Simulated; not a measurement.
**What other settings do to the phonons of (CdS)1(CdSe)3 [0001] superlattice, started as wurtzite**

Aim: a phonon run on (CdS)1(CdSe)3 [0001] superlattice, started as wurtzite at the usual settings, then tests of other inputs against it.

Main program and level: unnamed code; DFT PBE, scalar-relativistic, plane waves, PAW.

The structure was built from a prototype and need not be the compound's stable phase.

### 1. Set-up

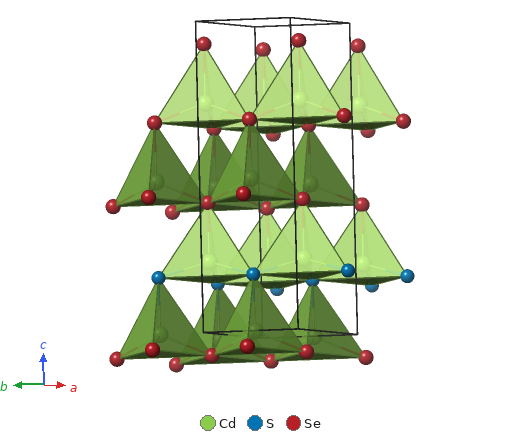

Start, viewed from a free direction; cadmium green, sulfur blue, selenium red. 2×2×1 cells are drawn. Some periodic images of atoms are drawn too.

### 2. Zone-centre response

The cell comes from relaxations at this level that are not shown. The zone centre is the only wavevector solved here; it holds the modes that light can see, as far as symmetry allows. No field response is asked.

File input.yaml:

```yaml
crystal:
  lattice:
    - [4.3348902029, 0.0, 0.0]
    - [-2.1674451015, 3.7541250383, 0.0]
    - [0.0, 0.0, 14.1540906719]
  atoms:
    - { symbol: Cd, position: [0.3333333333, 0.6666666667, 0.0075175507] }
    - { symbol: Cd, position: [0.6666666667, 0.3333333333, 0.242156263] }
    - { symbol: Cd, position: [0.3333333333, 0.6666666667, 0.4973572637] }
    - { symbol: Cd, position: [0.6666666667, 0.3333333333, 0.7523787871] }
    - { symbol: S, position: [0.3333333333, 0.6666666667, 0.1892109077] }
    - { symbol: Se, position: [0.6666666667, 0.3333333333, 0.4322063484] }
    - { symbol: Se, position: [0.3333333333, 0.6666666667, 0.6870980658] }
    - { symbol: Se, position: [0.6666666667, 0.3333333333, 0.9420748136] }
kpoints:
  mp_grid: { grid: [9, 9, 2] }
hamiltonian:
  xc: pbe
scf:
  occupations: { method: fixed }
output:
  eigenvalues: true
phonons:
  method: dfpt
```

The run is started by

```console
dft run input.yaml --threads 4 --pin off --max-ram 14336MiB --backend cpu --events-out ev --progress --plain --runs-dir out
```

Numbers of over 12 decimals in the logs are rounded to 6 here.

Output:

```text
Engine: dft, aarch64-unknown-linux-gnu
Pseudopotentials: kind: paw
Pseudopotential: Cd, paw, valence charge 20, recommended cutoff 420 eV (normal), Cd.paw
Pseudopotential: S, paw, valence charge 6, recommended cutoff 420 eV (normal), S.paw
Pseudopotential: Se, paw, valence charge 16, recommended cutoff 420 eV (normal), Se.paw
Functional definition: PBE
  parameter kappa = 0.804
  parameter beta = 0.066725
  exchange = pbe_x(kappa = kappa, mu = beta*pi^2/3)
  correlation = pbe_c(beta = beta)
Crystal: 8 atoms, lattice volume = 230.340 Å³
Basis set: ecut = 420 eV, 4529 PW (Γ), exchange–correlation on 60×60×192 points (8 copies of the dense FFT grid, shifted against one another)
Bands: 81, of which v1, the nominal top of the filled ones, is band 67 counted from 1 (66 counted from 0)
Symmetry: 6 space group operations
k-points: 50 of 162 (irreducible under 2 space group operations, time reversal used)
Non-local potential: Cd, projectors of the file, l = 0: 3, l = 1: 2, l = 2: 2, l = 3: 1
Non-local potential: S, projectors of the file, l = 0: 2, l = 1: 2, l = 2: 2
Non-local potential: Se, projectors of the file, l = 0: 2, l = 1: 2, l = 2: 3, l = 3: 1
PAW form: soft (Blöchl's): semilocal exchange-correlation on the pseudo side does not see the compensation charge
PAW one-centre angular grid: Cd, 590 points (default); XC on 64 Gauss nodes
PAW one-centre angular grid: S, 110 points (default); XC on 64 Gauss nodes
PAW one-centre angular grid: Se, 590 points (default); XC on 64 Gauss nodes
Initial density: superposition of atomic densities (neutral atoms: chi_scale 0, normalization atom), corrected by the library's trained network
Initial wavefunctions: pseudopotential atomic-orbital guess
Functional: x = pbe(κ = 0.804, μ = 0.219515), c = pbe(β = 0.066725)
SCF iter   1: F=—  HF=-50332.166510 eV  |F-HF|=—  |Δ(HF+E_count)|=         —  Δρ=1.02e-3  dr2=6.38e-3  ethr=1.77e-3  ⟨swp⟩=5.0  Hψ=12033  notcnv=0  defer=585
preconditioner: auto → Resta (q_TF=auto, 2.493 Å⁻¹)  ε∞=4.2  [insulator: Δε(μ)=0.563 eV  Ē_g=11.640 eV  n_scr=64 (ndim 8)  ℏωp=20.8 eV  f_vac=0.201  ε∞_Penn≈4.2]
SCF iter   2: F=—  HF=-50332.168062 eV  |F-HF|=—  |Δ(HF+E_count)|=   1.55e-3  Δρ=4.87e-4  dr2=1.12e-3  ethr=4.76e-6  ⟨swp⟩=2.0  Hψ=6600  notcnv=0  defer=600
SCF iter   3: F=—  HF=-50332.168098 eV  |F-HF|=—  |Δ(HF+E_count)|=   3.58e-5  Δρ=1.72e-4  dr2=1.12e-4  ethr=8.38e-7  ⟨swp⟩=2.0  Hψ=6072  notcnv=0  defer=600
SCF iter   4: F=—  HF=-50332.168162 eV  |F-HF|=—  |Δ(HF+E_count)|=   6.35e-5  Δρ=8.79e-5  dr2=2.44e-5  ethr=8.34e-8  ⟨swp⟩=2.0  Hψ=5372  notcnv=0  defer=488
SCF iter   5: F=—  HF=-50332.168199 eV  |F-HF|=—  |Δ(HF+E_count)|=   3.69e-5  Δρ=2.42e-5  dr2=2.41e-6  ethr=1.82e-8  ⟨swp⟩=2.0  Hψ=5372  notcnv=0  defer=478
SCF iter   6: F=—  HF=-50332.168458 eV  |F-HF|=—  |Δ(HF+E_count)|=   2.59e-4  Δρ=1.05e-5  dr2=2.48e-7  ethr=1.80e-9  ⟨swp⟩=2.0  Hψ=6122  notcnv=0  defer=478
SCF iter   7: F=—  HF=-50332.168458 eV  |F-HF|=—  |Δ(HF+E_count)|=   4.57e-7  Δρ=3.85e-6  dr2=4.78e-8  ethr=1.85e-10  ⟨swp⟩=2.0  Hψ=6722  notcnv=0  defer=478
SCF iter   8: F=—  HF=-50332.168458 eV  |F-HF|=—  |Δ(HF+E_count)|=   7.01e-8  Δρ=1.34e-6  dr2=4.88e-9  ethr=3.57e-11  ⟨swp⟩=2.0  Hψ=6722  notcnv=0  defer=478
SCF iter   9: F=—  HF=-50332.168458 eV  |F-HF|=—  |Δ(HF+E_count)|=   7.94e-9  Δρ=5.87e-7  dr2=1.03e-9  ethr=3.64e-12  ⟨swp⟩=2.0  Hψ=6722  notcnv=0  defer=478
SCF iter  10: F=-50332.168458 eV  HF=-50332.168458 eV  |F-HF|=9.46e-11  |Δ(HF+E_count)|=   1.37e-9  Δρ=1.33e-7  dr2=7.61e-11  ethr=1.00e-12  ⟨swp⟩=10.5  Hψ=26603  notcnv=0
SCF 1 converged in 10 iterations: F = -50332.168458 eV  dr2 = 7.61e-11
  greatest PAW one-centre occupation: 1.000 electrons in one spin orbital (limit 2), on the Cd atom at site 2 (counted from 0), in its partial waves of l = 0
DFPT response loops at Γ: preconditioner auto → none (the input reference at scf.mixing.eps_inf says where Resta's filter doesn't serve); β = 0.50; Broyden in place of MSR1
SCF converged after 10 iterations
Free energy (F): -50332.168458 eV
Harris-Foulkes:  -50332.168458 eV  (|F-HF|=9.46e-11)
Internal energy: -50332.168458 eV  (E = F + TS)
E sigma→0 (E₀):  -50332.168458 eV
Fermi energy:    6.676483 eV
--- Per-component energies (eV) ---
  E_band       = -3260.207270
  E_kinetic    = 2479.157869
  E_local      = -24158.584246  (includes V_loc(G=0)·N_el)
  E_nonlocal   = -1624.282708
  E_hartree    = 11410.017757
  E_xc         = -1114.932030
  E_vxc        = -1266.023005  (∫ρ·V_xc dr)
  E_paw        = -22668.579527  (= ΣΔE_a)
  E_vpaw       = -1510.508731  (= ΣTr[D̂ρ^β])
  E_aug_tail   = -0.001806  (compensation charges beyond the density's cutoff)
  E_ewald      = -14654.963768
  E_smearing   = -0.000000  (= −TS)
  E_closure    = 0.000000  (closes the sum)
  Σ components = -50332.168458   (vs F -50332.168458, Δ=0.00e0)
--- Band table (eV; the first three rows and the last of 50) ---
  k-point 0: bands = [... 63 lower, 6.3880, 6.5399, 6.6765, 6.6765, 7.2685, 8.8042, 9.0275, 9.0664, ... 10 higher]
  k-point 1: bands = [... 63 lower, 6.4889, 6.4889, 6.6304, 6.6304, 8.2125, 8.3112, 8.9203, 9.0791, ... 10 higher]
  k-point 2: bands = [... 63 lower, 6.0944, 6.2706, 6.4658, 6.5904, 8.0489, 9.2438, 9.5031, 9.5156, ... 10 higher]
  k-point 49: bands = [... 63 lower, 5.3435, 5.4791, 5.7232, 5.8404, 10.0268, 10.0700, 10.8595, 11.0204, ... 10 higher]
--- Phonons (Γ-DFPT): 16 representative perturbations + reference, on 50 of 162 k-points (Σ response iterations 63) ---
  k mesh reduced under 2 symmetry operations, with k and −k counted as one. Each operation leaves every solved perturbation unchanged. A smaller set is not used because it would not reduce the number of displacements times k-points to solve
  ASR residual: 9.766e-5 → 0.000e0 eV/Å²; symmetrization residual: 4.738e-5 eV/Å²
  ASR residual per site (eV/Å²): 3.04e-5 2.56e-5 3.27e-5 3.04e-5 7.44e-5 6.09e-5 4.89e-5 9.77e-5
  Γ frequencies (cm⁻¹): 0.00 0.00 0.00 28.63 28.63 29.97 29.97 37.87 37.87 80.92 85.20 120.75 157.29 160.52 160.52 161.12 161.12 162.09 162.09 178.69 186.44 204.23 204.23 257.98
  non-analytic LO–TO correction: not included (Born effective charges unavailable; polar crystals: no LO–TO splitting at Γ)
```

Run time: 8.8 min. Hardware: 4 threads of Arm Neoverse V2, shared host; peak memory 2.8 GiB; 34 min of CPU time.

Reading the cycles: dr2 is the Hartree energy of the density residual (eV), the measure of convergence; HF is the Harris–Foulkes estimate of the energy, which meets the free energy F at convergence.

This step gave:

```
gap on the k-mesh                                       : 0.5920 eV
volume per atom                                         : 28.79 Å³
sum-rule residual before enforcement                    : 9.77e-5 eV/Å²
point group                                             : 3m
highest optical mode at the zone centre (no LO-TO term) : 258.0 cm⁻¹
lowest optical zone-centre mode                         : 28.63 cm⁻¹
```

Without the LO-TO term. Patterns of degenerate modes are one choice out of their space. Modes at Γ, with each element's share of the kinetic energy:

| mode | frequency (cm⁻¹) | symmetry | Cd % | S % | Se % |
| --- | --- | --- | --- | --- | --- |
| 1 | 0.0 | acoustic | 63 | 4 | 33 |
| 2 | 0.0 | acoustic | 63 | 4 | 33 |
| 3 | 0.0 | acoustic | 63 | 4 | 33 |
| 4 | 28.6 | E | 64 | 1 | 35 |
| 5 | 28.6 | E | 64 | 1 | 35 |
| 6 | 30.0 | E | 66 | 3 | 31 |
| 7 | 30.0 | E | 66 | 3 | 31 |
| 8 | 37.9 | E | 76 | 9 | 14 |
| 9 | 37.9 | E | 76 | 9 | 14 |
| 10 | 80.9 | A1 | 67 | 0 | 33 |
| 11 | 85.2 | A1 | 76 | 6 | 18 |
| 12 | 120.8 | A1 | 93 | 2 | 6 |
| 13 | 157.3 | A1 | 37 | 2 | 61 |
| 14 | 160.5 | E | 40 | 0 | 60 |
| 15 | 160.5 | E | 40 | 0 | 60 |
| 16 | 161.1 | E | 38 | 0 | 62 |
| 17 | 161.1 | E | 38 | 0 | 62 |
| 18 | 162.1 | E | 36 | 0 | 64 |
| 19 | 162.1 | E | 36 | 0 | 64 |
| 20 | 178.7 | A1 | 20 | 1 | 79 |
| 21 | 186.4 | A1 | 33 | 0 | 67 |
| 22 | 204.2 | E | 18 | 82 | 0 |
| 23 | 204.2 | E | 18 | 82 | 0 |
| 24 | 258.0 | A1 | 12 | 85 | 3 |

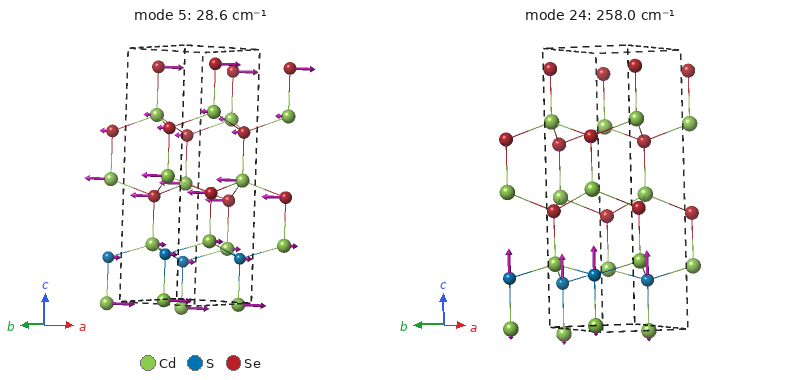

Displacement patterns of modes 5 and 24 at Γ; arrows are exaggerated. 2×2×1 cells are drawn.

Before it was imposed, the acoustic sum rule was missed by 9.8e-5 eV/Å². Small misses are needed for a sound result but don't prove that mesh and cutoff are converged. The lowest optical mode is real, 28.6 cm⁻¹.

### 3. Test: three SCF iterations

The change under test: three SCF iterations. The ground state may not be reached.

Changes to input.yaml since step 2:

```diff
@@ -20,2 +20,3 @@
   occupations: { method: fixed }
+  max_iter: 3
 output:
```

Output:

```text
[... 10 set-up lines as in the run before ...]
Crystal: 8 atoms, lattice volume = 230.340 Å³
Basis set: ecut = 420 eV, 4529 PW (Γ), exchange–correlation on 60×60×192 points (8 copies of the dense FFT grid, shifted against one another)
Bands: 81, of which v1, the nominal top of the filled ones, is band 67 counted from 1 (66 counted from 0)
[... 1 set-up line as in the run before ...]
k-points: 50 of 162 (irreducible under 2 space group operations, time reversal used)
[... 10 set-up lines as in the run before ...]
SCF iter   1: F=—  HF=-50332.169380 eV  |F-HF|=—  |Δ(HF+E_count)|=         —  Δρ=1.05e-3  dr2=6.54e-3  ethr=1.77e-3  ⟨swp⟩=8.4  Hψ=36826  notcnv=0
preconditioner: auto → Resta (q_TF=auto, 2.493 Å⁻¹)  ε∞=4.2  [insulator: Δε(μ)=0.563 eV  Ē_g=11.636 eV  n_scr=64 (ndim 8)  ℏωp=20.8 eV  f_vac=0.201  ε∞_Penn≈4.2]
SCF iter   2: F=—  HF=-50332.168283 eV  |F-HF|=—  |Δ(HF+E_count)|=   1.10e-3  Δρ=4.51e-4  dr2=1.05e-3  ethr=4.88e-6  ⟨swp⟩=4.9  Hψ=17680  notcnv=0
SCF iter   3: F=—  HF=-50332.168343 eV  |F-HF|=—  |Δ(HF+E_count)|=   6.02e-5  Δρ=1.63e-4  dr2=1.14e-4  ethr=7.82e-7  ⟨swp⟩=4.0  Hψ=16958  notcnv=0
Error: did not converge after 3 iterations: dr2 = 1.14e-4 (threshold 1.00e-10), under the density mixer `msr1`, which `scf.mixing.algorithm: auto` chose by the deck's other keys (type `scf.mixing.algorithm: msr1` to keep it); at k-index 0, counted from 0 in this SCF's own list of k-points, the highest band that the last eigensolve's fill by count filled, 6.681365 eV, and the lowest that it left empty, 7.272763 eV, la [...]
```

Elapsed: 23 s, on 4 threads; peak memory 1 GiB.

No converged result was reached; the numbers in the log don't describe the system.

The program's message: “did not converge after 3 iterations: dr2 = 1.14e-4 (threshold 1.00e-10), under the density mixer `msr1`, which `scf.mixing.algorithm: auto` chose by the deck's other keys (type `scf.mixing.algorithm: …”

The fault put into the input: too few SCF iterations.

### 4. Test: symmetry off

The change under test: symmetry off. The result should not change, only the cost.

Changes to input.yaml since step 3:

```diff
@@ -14,2 +14,3 @@
     - { symbol: Se, position: [0.6666666667, 0.3333333333, 0.9420748136] }
+  symmetry: { detect: false }
 kpoints:
@@ -20,3 +21,2 @@
   occupations: { method: fixed }
-  max_iter: 3
 output:
```

Output:

```text
[... 10 set-up lines as in the run before ...]
Crystal: 8 atoms, lattice volume = 230.340 Å³
Basis set: ecut = 420 eV, 4529 PW (Γ), exchange–correlation on 60×60×192 points (8 copies of the dense FFT grid, shifted against one another)
Bands: 81, of which v1, the nominal top of the filled ones, is band 67 counted from 1 (66 counted from 0)
Symmetry: 1 space group operations
k-points: 82 of 162 (time reversal used)
[... 10 set-up lines as in the run before ...]
SCF iter   1: F=—  HF=-50332.166524 eV  |F-HF|=—  |Δ(HF+E_count)|=         —  Δρ=1.02e-3  dr2=6.38e-3  ethr=1.77e-3  ⟨swp⟩=5.0  Hψ=19736  notcnv=0  defer=961
preconditioner: auto → Resta (q_TF=auto, 2.493 Å⁻¹)  ε∞=4.2  [insulator: Δε(μ)=0.563 eV  Ē_g=11.640 eV  n_scr=64 (ndim 8)  ℏωp=20.8 eV  f_vac=0.201  ε∞_Penn≈4.2]
SCF iter   2: F=—  HF=-50332.168050 eV  |F-HF|=—  |Δ(HF+E_count)|=   1.53e-3  Δρ=4.87e-4  dr2=1.12e-3  ethr=4.76e-6  ⟨swp⟩=2.0  Hψ=10824  notcnv=0  defer=984
SCF iter   3: F=—  HF=-50332.168095 eV  |F-HF|=—  |Δ(HF+E_count)|=   4.42e-5  Δρ=1.72e-4  dr2=1.12e-4  ethr=8.37e-7  ⟨swp⟩=2.0  Hψ=9955  notcnv=0  defer=984
SCF iter   4: F=—  HF=-50332.168162 eV  |F-HF|=—  |Δ(HF+E_count)|=   6.74e-5  Δρ=8.78e-5  dr2=2.44e-5  ethr=8.35e-8  ⟨swp⟩=2.0  Hψ=8807  notcnv=0  defer=802
SCF iter   5: F=—  HF=-50332.168188 eV  |F-HF|=—  |Δ(HF+E_count)|=   2.57e-5  Δρ=2.41e-5  dr2=2.39e-6  ethr=1.82e-8  ⟨swp⟩=2.0  Hψ=8807  notcnv=0  defer=787
SCF iter   6: F=—  HF=-50332.168458 eV  |F-HF|=—  |Δ(HF+E_count)|=   2.70e-4  Δρ=1.05e-5  dr2=2.47e-7  ethr=1.78e-9  ⟨swp⟩=2.0  Hψ=10037  notcnv=0  defer=787
SCF iter   7: F=—  HF=-50332.168458 eV  |F-HF|=—  |Δ(HF+E_count)|=   4.56e-7  Δρ=3.85e-6  dr2=4.76e-8  ethr=1.84e-10  ⟨swp⟩=2.0  Hψ=11021  notcnv=0  defer=787
SCF iter   8: F=—  HF=-50332.168458 eV  |F-HF|=—  |Δ(HF+E_count)|=   6.94e-8  Δρ=1.34e-6  dr2=4.87e-9  ethr=3.55e-11  ⟨swp⟩=2.0  Hψ=11021  notcnv=0  defer=787
SCF iter   9: F=—  HF=-50332.168458 eV  |F-HF|=—  |Δ(HF+E_count)|=   7.92e-9  Δρ=5.86e-7  dr2=1.03e-9  ethr=3.63e-12  ⟨swp⟩=2.0  Hψ=11021  notcnv=0  defer=787
SCF iter  10: F=-50332.168458 eV  HF=-50332.168458 eV  |F-HF|=1.09e-10  |Δ(HF+E_count)|=   1.36e-9  Δρ=1.33e-7  dr2=7.65e-11  ethr=1.00e-12  ⟨swp⟩=10.4  Hψ=43898  notcnv=0
SCF 1 converged in 10 iterations: F = -50332.168458 eV  dr2 = 7.65e-11
[...]
DFPT response loops at Γ: preconditioner auto → none (the input reference at scf.mixing.eps_inf says where Resta's filter doesn't serve); β = 0.50; Broyden in place of MSR1
```

Run time: 16 min. Hardware: 4 threads; peak memory 4.1 GiB.

The run was cut off at the time limit after its SCF cycle had converged; no result of it is taken.

The program's message: “Warning: RAYON”

### 5. Outcome

| Item | Value |
| --- | --- |
| highest optical mode at the zone centre (no LO-TO term), base | 258 cm⁻¹ |
| lowest optical zone-centre mode, base | 28.6 cm⁻¹ |

What this shows: With three SCF iterations the run did not converge: too few SCF iterations. With symmetry off the run was stopped at its time limit after 960 s, which says nothing on the setting. The starting cell was built on a prototype and not taken from a measurement, so the phase need not exist. These are harmonic frequencies at zero temperature: anharmonic shifts, linewidths and thermal expansion are left out.

[Logs are printed without paths, hosts, clocks, repeated set-up lines and the standing remarks that a program may print on its own settings, such as how far it seeks lower states.]

[Hosts, paths, dates, database ids (printed as entryN), source tags and the programs' standing remarks are cut or masked in the printed files.]
